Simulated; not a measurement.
**The pair CHN···H₂Se: a pair, distance and angle**

A grid of calculations on the pair CHN···H₂Se, to see where the energy is lowest and how it rises around there.

Computed with an electronic-structure code. Level: RHF/def2-TZVPD.

### Step 1. Where the work starts

6 atoms, charge 0, spin multiplicity 1.

Atoms are counted from 1 here; the program's logs count them from 0.

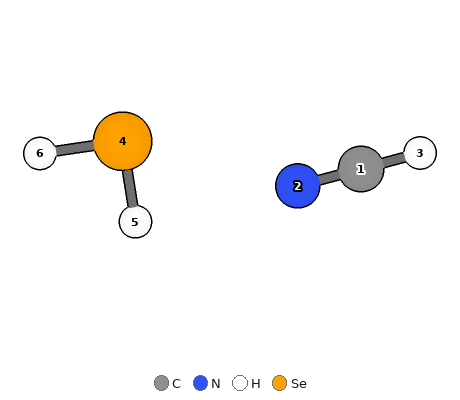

Start geometry, drawn with carbon grey, nitrogen blue, hydrogen white, selenium orange; atoms are numbered from 1 in the order of the file.

As a file:

```xyz
6
charge 0, multiplicity 1
C     0.01129   -0.14353   -2.34377
N    -0.10189   -0.34375   -1.20147
H     0.11587    0.04741   -3.40778
Se    0.20823    0.63158    1.87639
H    -0.35542   -0.72864    1.71819
H     0.12192    0.53695    3.35844
```

This geometry comes from a loose relaxation at PBE in a small basis, which is not shown.

### Step 2. The minimum at this level

input.yaml

```yaml
crystal:
  periodic: [false, false, false]
  atoms:
    - { symbol: C, position_ang: [0.011288, -0.143529, -2.343767] }
    - { symbol: "N", position_ang: [-0.101889, -0.343753, -1.201474] }
    - { symbol: H, position_ang: [0.115872, 0.047405, -3.407779] }
    - { symbol: Se, position_ang: [0.208228, 0.631576, 1.87639] }
    - { symbol: H, position_ang: [-0.355419, -0.728644, 1.718188] }
    - { symbol: H, position_ang: [0.12192, 0.536946, 3.358442] }
basis:
  gaussian: { orbitals: def2-TZVPD }
hamiltonian:
  xc: hf
output:
  forces: true
relax:
  f_tol: 0.003
  max_steps: 120
```

The run is started by

```console
$ dft run input.yaml --threads 1 --pin off --max-ram 2560MiB --backend cpu --events-out ev --progress --plain --runs-dir out
```

The log of the run:

```text
Warning: RAYON_NUM_THREADS=1 ignored (pool sized by the plan → 1); use --threads N
The last accepted step is kept in <dir> (removed where the run ends without a failure and the disk answers)
Engine: dft, aarch64-unknown-linux-gnu
Functional definition: HF
  exchange = exact_x
  correlation = 0
1116 factors; their error is unknown
mean field evaluation 1: about -67859.1342 eV, gradient 3.0e1 eV
mean field evaluation 2: about -67860.2866 eV, gradient 2.5e1 eV
mean field evaluation 4: about -67861.5715 eV, gradient 1.1e0 eV
mean field evaluation 8: about -67861.5760 eV, gradient 1.2e-1 eV
mean field evaluation 16: about -67860.3788 eV, gradient 3.0e1 eV
mean field -67862.81251873 eV, -2493.9123609969 hartree, gradient 1.2e-5 eV, S^2 0.000000; 0 other end points of the search recorded, 0 dependent functions left out
the calculation of the forces begins
reference -67862.81251873 eV, -2493.9123609969 hartree; 25, 25 occupied and 133, 133 virtual orbitals, 1116 factors
relax step   1: F+E_penalty+E_count = -67862.81251873 eV  Δ(F+E_penalty+E_count) = +0.000e0 eV  max|allowed force component| = 5.535e0 eV/Å  Δτ_max = 0.0000 Å  (32 SCF iters, accepted)
these checks for a lower state are left out or cut short: starts, cluster_reference, orbital_swaps, neighbouring_geometries, increment
1116 factors; their error is unknown
mean field -67862.98978195 eV, -2493.9188753002 hartree, gradient 1.9e-5 eV, S^2 0.000000; 0 other end points of the search recorded, 0 dependent functions left out
the calculation of the forces begins
reference -67862.98978195 eV, -2493.9188753002 hartree; 25, 25 occupied and 133, 133 virtual orbitals, 1116 factors
relax step   2: F+E_penalty+E_count = -67862.98978195 eV  Δ(F+E_penalty+E_count) = -1.773e-1 eV  max|allowed force component| = 1.057e0 eV/Å  Δτ_max = 0.1939 Å  (39 SCF iters, accepted)
these checks for a lower state are left out or cut short: starts, cluster_reference, orbital_swaps, neighbouring_geometries, increment
1116 factors; their error is unknown
mean field -67862.99559276 eV, -2493.9190888435 hartree, gradient 1.1e-5 eV, S^2 0.000000; 0 other end points of the search recorded, 0 dependent functions left out
the calculation of the forces begins
reference -67862.99559276 eV, -2493.9190888435 hartree; 25, 25 occupied and 133, 133 virtual orbitals, 1116 factors
relax step   3: F+E_penalty+E_count = -67862.99559276 eV  Δ(F+E_penalty+E_count) = -5.811e-3 eV  max|allowed force component| = 5.633e-1 eV/Å  Δτ_max = 0.1182 Å  (33 SCF iters, accepted)
[... from here on, the SCF cycles and remarks between the steps are left out ...]
relax step   4: F+E_penalty+E_count = -67862.99856354 eV  Δ(F+E_penalty+E_count) = -2.971e-3 eV  max|allowed force component| = 1.185e-1 eV/Å  Δτ_max = 0.0204 Å  (31 SCF iters, accepted)
relax step   5: F+E_penalty+E_count = -67862.99907024 eV  Δ(F+E_penalty+E_count) = -5.067e-4 eV  max|allowed force component| = 1.588e-2 eV/Å  Δτ_max = 0.0241 Å  (33 SCF iters, accepted)
relax step   6: F+E_penalty+E_count = -67862.99963224 eV  Δ(F+E_penalty+E_count) = -5.620e-4 eV  max|allowed force component| = 1.008e-1 eV/Å  Δτ_max = 0.0433 Å  (32 SCF iters, accepted)
relax step   7: F+E_penalty+E_count = -67862.99790356 eV  Δ(F+E_penalty+E_count) = +1.729e-3 eV  max|allowed force component| = 7.976e-1 eV/Å  Δτ_max = 0.1203 Å  (38 SCF iters, rejected (line search))
relax step   8: F+E_penalty+E_count = -67863.00060189 eV  Δ(F+E_penalty+E_count) = -9.696e-4 eV  max|allowed force component| = 7.220e-2 eV/Å  Δτ_max = 0.0581 Å  (32 SCF iters, accepted)
relax step   9: F+E_penalty+E_count = -67863.00133624 eV  Δ(F+E_penalty+E_count) = -7.344e-4 eV  max|allowed force component| = 1.516e-1 eV/Å  Δτ_max = 0.0981 Å  (32 SCF iters, accepted)
relax step  10: F+E_penalty+E_count = -67863.00191194 eV  Δ(F+E_penalty+E_count) = -5.757e-4 eV  max|allowed force component| = 1.017e-1 eV/Å  Δτ_max = 0.0251 Å  (31 SCF iters, accepted)
relax step  11: F+E_penalty+E_count = -67863.00270476 eV  Δ(F+E_penalty+E_count) = -7.928e-4 eV  max|allowed force component| = 6.403e-2 eV/Å  Δτ_max = 0.0798 Å  (30 SCF iters, accepted)
relax step  12: F+E_penalty+E_count = -67863.00232418 eV  Δ(F+E_penalty+E_count) = +3.806e-4 eV  max|allowed force component| = 2.343e-1 eV/Å  Δτ_max = 0.1192 Å  (31 SCF iters, rejected (line search))
relax step  13: F+E_penalty+E_count = -67863.00346269 eV  Δ(F+E_penalty+E_count) = -7.579e-4 eV  max|allowed force component| = 4.890e-2 eV/Å  Δτ_max = 0.0581 Å  (33 SCF iters, accepted)
relax step  14: F+E_penalty+E_count = -67863.00336912 eV  Δ(F+E_penalty+E_count) = +9.357e-5 eV  max|allowed force component| = 1.737e-1 eV/Å  Δτ_max = 0.0830 Å  (32 SCF iters, rejected (line search))
relax step  15: F+E_penalty+E_count = -67863.00392291 eV  Δ(F+E_penalty+E_count) = -4.602e-4 eV  max|allowed force component| = 2.913e-2 eV/Å  Δτ_max = 0.0398 Å  (32 SCF iters, accepted)
relax step  16: F+E_penalty+E_count = -67863.00441017 eV  Δ(F+E_penalty+E_count) = -4.873e-4 eV  max|allowed force component| = 4.666e-2 eV/Å  Δτ_max = 0.0487 Å  (32 SCF iters, accepted)
relax step  17: F+E_penalty+E_count = -67863.00463412 eV  Δ(F+E_penalty+E_count) = -2.239e-4 eV  max|allowed force component| = 1.319e-1 eV/Å  Δτ_max = 0.0731 Å  (33 SCF iters, accepted)
relax step  18: F+E_penalty+E_count = -67863.00519109 eV  Δ(F+E_penalty+E_count) = -5.570e-4 eV  max|allowed force component| = 9.067e-2 eV/Å  Δτ_max = 0.0094 Å  (32 SCF iters, accepted)
relax step  19: F+E_penalty+E_count = -67863.00591378 eV  Δ(F+E_penalty+E_count) = -7.227e-4 eV  max|allowed force component| = 3.691e-3 eV/Å  Δτ_max = 0.0466 Å  (32 SCF iters, accepted)
relax step  20: F+E_penalty+E_count = -67862.99880652 eV  Δ(F+E_penalty+E_count) = +7.107e-3 eV  max|allowed force component| = 5.384e-1 eV/Å  Δτ_max = 0.1974 Å  (38 SCF iters, rejected (line search))
relax step  21: F+E_penalty+E_count = -67863.00597898 eV  Δ(F+E_penalty+E_count) = -6.520e-5 eV  max|allowed force component| = 7.060e-3 eV/Å  Δτ_max = 0.0078 Å  (33 SCF iters, accepted)
relax step  22: F+E_penalty+E_count = -67863.00639304 eV  Δ(F+E_penalty+E_count) = -4.141e-4 eV  max|allowed force component| = 1.549e-1 eV/Å  Δτ_max = 0.0978 Å  (31 SCF iters, accepted)
relax step  23: F+E_penalty+E_count = -67863.00731667 eV  Δ(F+E_penalty+E_count) = -9.236e-4 eV  max|allowed force component| = 7.839e-2 eV/Å  Δτ_max = 0.0472 Å  (33 SCF iters, accepted)
relax step  24: F+E_penalty+E_count = -67863.00761836 eV  Δ(F+E_penalty+E_count) = -3.017e-4 eV  max|allowed force component| = 3.861e-1 eV/Å  Δτ_max = 0.0720 Å  (40 SCF iters, accepted)
relax step  25: F+E_penalty+E_count = -67863.00862724 eV  Δ(F+E_penalty+E_count) = -1.009e-3 eV  max|allowed force component| = 1.907e-1 eV/Å  Δτ_max = 0.0185 Å  (32 SCF iters, accepted)
relax step  26: F+E_penalty+E_count = -67863.00950671 eV  Δ(F+E_penalty+E_count) = -8.795e-4 eV  max|allowed force component| = 5.280e-2 eV/Å  Δτ_max = 0.0586 Å  (32 SCF iters, accepted)
relax step  27: F+E_penalty+E_count = -67863.00890433 eV  Δ(F+E_penalty+E_count) = +6.024e-4 eV  max|allowed force component| = 2.561e-1 eV/Å  Δτ_max = 0.1268 Å  (38 SCF iters, rejected (line search))
relax step  28: F+E_penalty+E_count = -67863.00934663 eV  Δ(F+E_penalty+E_count) = +1.601e-4 eV  max|allowed force component| = 3.842e-1 eV/Å  Δτ_max = 0.0185 Å  (31 SCF iters, rejected (line search))
relax step  29: F+E_penalty+E_count = -67863.00963835 eV  Δ(F+E_penalty+E_count) = -1.316e-4 eV  max|allowed force component| = 3.442e-3 eV/Å  Δτ_max = 0.0090 Å  (33 SCF iters, accepted)
relax step  30: F+E_penalty+E_count = -67863.00970377 eV  Δ(F+E_penalty+E_count) = -6.542e-5 eV  max|allowed force component| = 3.378e-1 eV/Å  Δτ_max = 0.0982 Å  (39 SCF iters, accepted)
relax step  31: F+E_penalty+E_count = -67863.01079318 eV  Δ(F+E_penalty+E_count) = -1.089e-3 eV  max|allowed force component| = 4.981e-2 eV/Å  Δτ_max = 0.0060 Å  (32 SCF iters, accepted)
relax step  32: F+E_penalty+E_count = -67863.01122145 eV  Δ(F+E_penalty+E_count) = -4.283e-4 eV  max|allowed force component| = 3.263e-3 eV/Å  Δτ_max = 0.0307 Å  (32 SCF iters, accepted)
relax step  33: F+E_penalty+E_count = -67862.99540086 eV  Δ(F+E_penalty+E_count) = +1.582e-2 eV  max|allowed force component| = 1.727e0 eV/Å  Δτ_max = 0.1683 Å  (38 SCF iters, rejected (line search))
relax step  34: F+E_penalty+E_count = -67863.01143152 eV  Δ(F+E_penalty+E_count) = -2.101e-4 eV  max|allowed force component| = 1.254e-2 eV/Å  Δτ_max = 0.0189 Å  (32 SCF iters, accepted)
relax step  35: F+E_penalty+E_count = -67863.01052598 eV  Δ(F+E_penalty+E_count) = +9.055e-4 eV  max|allowed force component| = 5.409e-1 eV/Å  Δτ_max = 0.0960 Å  (38 SCF iters, rejected (line search))
relax step  36: F+E_penalty+E_count = -67863.01161871 eV  Δ(F+E_penalty+E_count) = -1.872e-4 eV  max|allowed force component| = 6.282e-2 eV/Å  Δτ_max = 0.0197 Å  (31 SCF iters, accepted)
relax step  37: F+E_penalty+E_count = -67863.01197299 eV  Δ(F+E_penalty+E_count) = -3.543e-4 eV  max|allowed force component| = 1.417e-1 eV/Å  Δτ_max = 0.0488 Å  (32 SCF iters, accepted)
relax step  38: F+E_penalty+E_count = -67863.01213673 eV  Δ(F+E_penalty+E_count) = -1.637e-4 eV  max|allowed force component| = 1.666e-1 eV/Å  Δτ_max = 0.0260 Å  (32 SCF iters, accepted)
relax step  39: F+E_penalty+E_count = -67863.01233697 eV  Δ(F+E_penalty+E_count) = -2.002e-4 eV  max|allowed force component| = 1.690e-1 eV/Å  Δτ_max = 0.0280 Å  (32 SCF iters, accepted)
relax step  40: F+E_penalty+E_count = -67863.01255641 eV  Δ(F+E_penalty+E_count) = -2.194e-4 eV  max|allowed force component| = 1.856e-1 eV/Å  Δτ_max = 0.0349 Å  (32 SCF iters, accepted)
relax step  41: F+E_penalty+E_count = -67863.01273239 eV  Δ(F+E_penalty+E_count) = -1.760e-4 eV  max|allowed force component| = 1.454e-1 eV/Å  Δτ_max = 0.0178 Å  (32 SCF iters, accepted)
relax step  42: F+E_penalty+E_count = -67863.01296664 eV  Δ(F+E_penalty+E_count) = -2.342e-4 eV  max|allowed force component| = 4.859e-2 eV/Å  Δτ_max = 0.0334 Å  (32 SCF iters, accepted)
relax step  43: F+E_penalty+E_count = -67863.01311031 eV  Δ(F+E_penalty+E_count) = -1.437e-4 eV  max|allowed force component| = 6.229e-2 eV/Å  Δτ_max = 0.0429 Å  (32 SCF iters, accepted)
relax step  44: F+E_penalty+E_count = -67863.01319266 eV  Δ(F+E_penalty+E_count) = -8.235e-5 eV  max|allowed force component| = 4.105e-2 eV/Å  Δτ_max = 0.0177 Å  (32 SCF iters, accepted)
relax step  45: F+E_penalty+E_count = -67863.01326306 eV  Δ(F+E_penalty+E_count) = -7.040e-5 eV  max|allowed force component| = 3.541e-2 eV/Å  Δτ_max = 0.0219 Å  (32 SCF iters, accepted)
relax step  46: F+E_penalty+E_count = -67863.01329084 eV  Δ(F+E_penalty+E_count) = -2.778e-5 eV  max|allowed force component| = 5.676e-2 eV/Å  Δτ_max = 0.0308 Å  (33 SCF iters, accepted)
relax step  47: F+E_penalty+E_count = -67863.01332125 eV  Δ(F+E_penalty+E_count) = -3.041e-5 eV  max|allowed force component| = 2.341e-2 eV/Å  Δτ_max = 0.0074 Å  (32 SCF iters, accepted)
relax step  48: F+E_penalty+E_count = -67863.01332993 eV  Δ(F+E_penalty+E_count) = -8.682e-6 eV  max|allowed force component| = 6.719e-3 eV/Å  Δτ_max = 0.0027 Å  (32 SCF iters, accepted)
relax step  49: F+E_penalty+E_count = -67863.01333614 eV  Δ(F+E_penalty+E_count) = -6.209e-6 eV  max|allowed force component| = 2.390e-3 eV/Å  Δτ_max = 0.0094 Å  (32 SCF iters, accepted)
these checks for a lower state are left out or cut short: starts, cluster_reference, orbital_swaps, neighbouring_geometries, increment
1116 factors; their error is unknown
mean field -67863.01333756 eV, -2493.9197409528 hartree, gradient 1.5e-5 eV, S^2 0.000000; 0 other end points of the search recorded, 0 dependent functions left out
the calculation of the forces begins
reference -67863.01333756 eV, -2493.9197409528 hartree; 25, 25 occupied and 133, 133 virtual orbitals, 1116 factors
relax step  50: F+E_penalty+E_count = -67863.01333756 eV  Δ(F+E_penalty+E_count) = -1.418e-6 eV  max|allowed force component| = 1.205e-3 eV/Å  Δτ_max = 0.0069 Å  (32 SCF iters, accepted)
1116 factors; their error is unknown
mean field evaluation 320: about -67861.7791 eV, gradient 1.2e0 eV
mean field -67863.01333756 eV, -2493.9197409528 hartree, gradient 1.5e-5 eV, S^2 0.000000; 1 other end points of the search recorded, 0 dependent functions left out
the calculation of the forces begins
reference -67863.01333756 eV, -2493.9197409528 hartree; 25, 25 occupied and 133, 133 virtual orbitals, 1116 factors
Total energy: -67863.01333756 eV, -2493.9197409528 hartree
Atom 0 at    -0.056760    -0.314626    -2.496836 Å, force     0.000178     0.000427     0.001205 eV/Å
Atom 1 at    -0.020302    -0.147614    -1.386122 Å, force    -0.000075    -0.000204    -0.000886 eV/Å
Atom 2 at    -0.091000    -0.471703    -3.542804 Å, force    -0.000098    -0.000211    -0.000330 eV/Å
Atom 3 at     0.281756     0.871040     2.752486 Å, force    -0.000091    -0.000231    -0.000208 eV/Å
Atom 4 at     0.138242     0.429303     1.374651 Å, force     0.000015     0.000059     0.000364 eV/Å
Atom 5 at    -0.251936    -0.366398     3.298624 Å, force     0.000071     0.000159    -0.000145 eV/Å
Dipole moment:    -0.084818    -0.262570    -0.831538 e Å
```

Wall time 5 min (1 thread of Arm Neoverse N1, shared host); peak memory 0.31 GiB.

Step by step: (not every step is listed) (the energy doesn't fall at every step)

```
step  energy from step 1 (eV)  largest force component (eV/Å)
   1                   0.0000                          5.5354
   2                  -0.1773                          1.0572
   3                  -0.1831                          0.5633
   4                  -0.1860                          0.1185
   5                  -0.1866                          0.0159
   6                  -0.1871                          0.1008
   7                  -0.1854                          0.7976
   8                  -0.1881                          0.0722
   9                  -0.1888                          0.1516
  12                  -0.1898                          0.2343
  15                  -0.1914                          0.0291
  18                  -0.1927                          0.0907
  21                  -0.1935                          0.0071
  24                  -0.1951                          0.3861
  27                  -0.1964                          0.2561
  30                  -0.1972                          0.3378
  33                  -0.1829                          1.7271
  36                  -0.1991                          0.0628
  39                  -0.1998                          0.1690
  42                  -0.2004                          0.0486
  45                  -0.2007                          0.0354
  46                  -0.2008                          0.0568
  47                  -0.2008                          0.0234
  48                  -0.2008                          0.0067
  49                  -0.2008                          0.0024
  50                  -0.2008                          0.0012
```

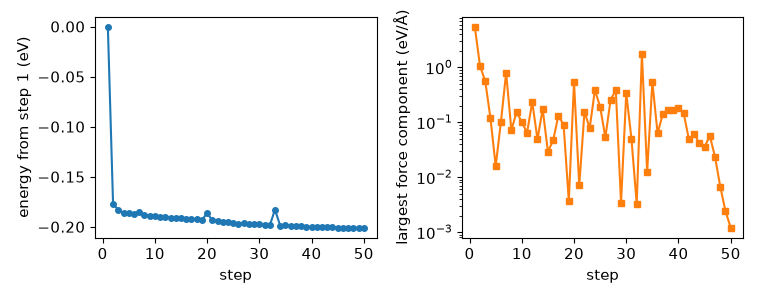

Energy and largest force along the relaxation.

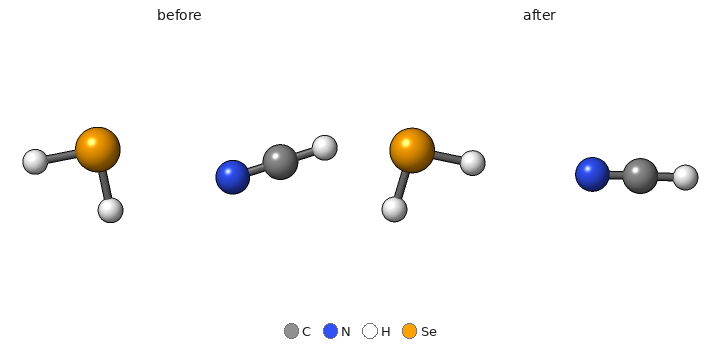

Before and after, at one scale.

Close pairs (by a distance rule), those that changed most:

```
  bond  before (Å)  after (Å)  change (Å)
 C1–N2       1.165      1.124      -0.041
Se4–H6       1.488      1.454      -0.033
 C1–H3       1.086      1.058      -0.028
Se4–H5       1.481      1.454      -0.027
```

### Step 3. Reference: H₂Se by itself, as typed

input.yaml

```yaml
crystal:
  periodic: [false, false, false]
  atoms:
    - { symbol: Se, position_ang: [0.281756, 0.87104, 2.752486] }
    - { symbol: H, position_ang: [0.138242, 0.429303, 1.374651] }
    - { symbol: H, position_ang: [-0.251936, -0.366398, 3.298624] }
basis:
  gaussian: { orbitals: def2-TZVPD }
hamiltonian:
  xc: hf
output:
  forces: true
```

The run is started by

```console
$ dft run input.yaml --threads 1 --pin off --max-ram 2560MiB --backend cpu --events-out ev --progress --plain --runs-dir out
```

The log of the run, cut to the lines that bear on the results:

```text
Warning: RAYON_NUM_THREADS=1 ignored (pool sized by the plan → 1); use --threads N
[...]
Functional definition: HF
[...]
614 factors; their error is unknown
[...]
mean field -65334.65780051 eV, -2401.0043887472 hartree, gradient 8.6e-5 eV, S^2 0.000000; 0 other end points of the search recorded, 0 dependent functions left out
[...]
reference -65334.65780051 eV, -2401.0043887472 hartree; 18, 18 occupied and 57, 57 virtual orbitals, 614 factors
Total energy: -65334.65780051 eV, -2401.0043887472 hartree
Atom 0 at     0.281756     0.871040     2.752486 Å, force     0.007988     0.019901     0.011128 eV/Å
Atom 1 at     0.138242     0.429303     1.374651 Å, force    -0.006781    -0.015716     0.007035 eV/Å
Atom 2 at    -0.251936    -0.366398     3.298624 Å, force    -0.001207    -0.004185    -0.018163 eV/Å
Dipole moment:    -0.057791    -0.143296    -0.070985 e Å
```

Wall time 0.87 s (1 thread of Arm Neoverse N1, shared host); peak memory 0.1 GiB.

### Step 4. The part CHN alone, at the geometry typed

input.yaml

```yaml
crystal:
  periodic: [false, false, false]
  atoms:
    - { symbol: C, position_ang: [-0.05676, -0.314626, -2.496836] }
    - { symbol: "N", position_ang: [-0.020302, -0.147614, -1.386122] }
    - { symbol: H, position_ang: [-0.091, -0.471703, -3.542804] }
basis:
  gaussian: { orbitals: def2-TZVPD }
hamiltonian:
  xc: hf
output:
  forces: true
```

The run is started by

```console
$ dft run input.yaml --threads 1 --pin off --max-ram 2560MiB --backend cpu --events-out ev --progress --plain --runs-dir out
```

The log of the run, cut to the lines that bear on the results:

```text
Warning: RAYON_NUM_THREADS=1 ignored (pool sized by the plan → 1); use --threads N
[...]
Functional definition: HF
[...]
502 factors; their error is unknown
[...]
mean field -2528.30905487 eV, -92.9136440172 hartree, gradient 2.5e-5 eV, S^2 0.000000; 0 other end points of the search recorded, 0 dependent functions left out
[...]
reference -2528.30905487 eV, -92.9136440172 hartree; 7, 7 occupied and 76, 76 virtual orbitals, 502 factors
Total energy: -2528.30905487 eV, -92.9136440172 hartree
Atom 0 at    -0.056760    -0.314626    -2.496836 Å, force    -0.001447    -0.007538    -0.055477 eV/Å
Atom 1 at    -0.020302    -0.147614    -1.386122 Å, force     0.001335     0.006557     0.046196 eV/Å
Atom 2 at    -0.091000    -0.471703    -3.542804 Å, force     0.000112     0.000981     0.009281 eV/Å
Dipole moment:    -0.022005    -0.100862    -0.671132 e Å
```

Run time: 0.56 s. Hardware: 1 thread of Arm Neoverse N1, shared host; peak memory 0.094 GiB.

### Step 5. The grid

- distance Se4···N2: 15 values from 3.589 to 5.589 Å
- turn of C1, N2, H3 about Se4: 15 values from −90.0 to 90.0 °

Nothing else is relaxed (both partners rigid). Energies count from the two partners far apart, frozen as in the relaxed pair, each in its own basis (no counterpoise correction). Points are written as (first, second).

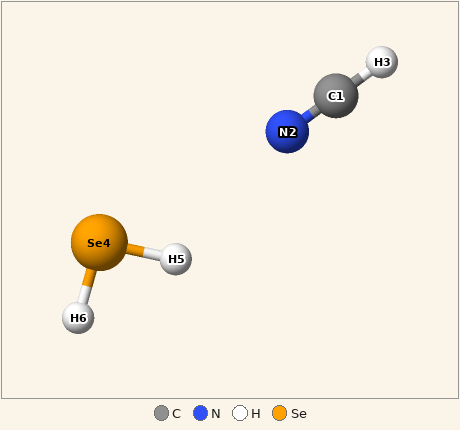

The geometry at (4.062 Å, −38.6°).

Of the runs on the grid, 3 are shown in the steps below; the others differ only in the two coordinates.

### Step 6. Point (4.347 Å, 0.0°)

input.yaml

```yaml
crystal:
  periodic: [false, false, false]
  atoms:
    - { symbol: C, position_ang: [-0.062004, -0.332311, -2.568687] }
    - { symbol: "N", position_ang: [-0.025546, -0.1653, -1.457974] }
    - { symbol: H, position_ang: [-0.096245, -0.489388, -3.614655] }
    - { symbol: Se, position_ang: [0.281756, 0.87104, 2.752486] }
    - { symbol: H, position_ang: [0.138242, 0.429303, 1.374651] }
    - { symbol: H, position_ang: [-0.251936, -0.366398, 3.298624] }
basis:
  gaussian: { orbitals: def2-TZVPD }
hamiltonian:
  xc: hf
output:
  forces: true
```

The run is started by

```console
$ dft run input.yaml --threads 1 --pin off --max-ram 2560MiB --backend cpu --events-out ev --progress --plain --runs-dir out
```

The log of the run, cut to the lines that bear on the results:

```text
Warning: RAYON_NUM_THREADS=1 ignored (pool sized by the plan → 1); use --threads N
[...]
Functional definition: HF
[...]
1116 factors; their error is unknown
[...]
mean field -67863.01302137 eV, -2493.9197293331 hartree, gradient 2.1e-5 eV, S^2 0.000000; 0 other end points of the search recorded, 0 dependent functions left out
[...]
reference -67863.01302137 eV, -2493.9197293331 hartree; 25, 25 occupied and 133, 133 virtual orbitals, 1116 factors
Total energy: -67863.01302137 eV, -2493.9197293331 hartree
Atom 0 at    -0.062004    -0.332311    -2.568687 Å, force     0.000067    -0.000113    -0.002652 eV/Å
Atom 1 at    -0.025546    -0.165300    -1.457974 Å, force     0.000485     0.001936     0.010306 eV/Å
Atom 2 at    -0.096245    -0.489388    -3.614655 Å, force    -0.000078    -0.000124     0.000245 eV/Å
Atom 3 at     0.281756     0.871040     2.752486 Å, force     0.000411     0.000904    -0.001124 eV/Å
Atom 4 at     0.138242     0.429303     1.374651 Å, force    -0.000860    -0.002427    -0.005122 eV/Å
Atom 5 at    -0.251936    -0.366398     3.298624 Å, force    -0.000025    -0.000177    -0.001652 eV/Å
Dipole moment:    -0.084497    -0.261387    -0.825749 e Å
```

Run time: 5.9 s. Hardware: 1 thread of Arm Neoverse N1, shared host; peak memory 0.27 GiB.

That is −1.06 kcal/mol from the zero.

[end of part 1 of 2]
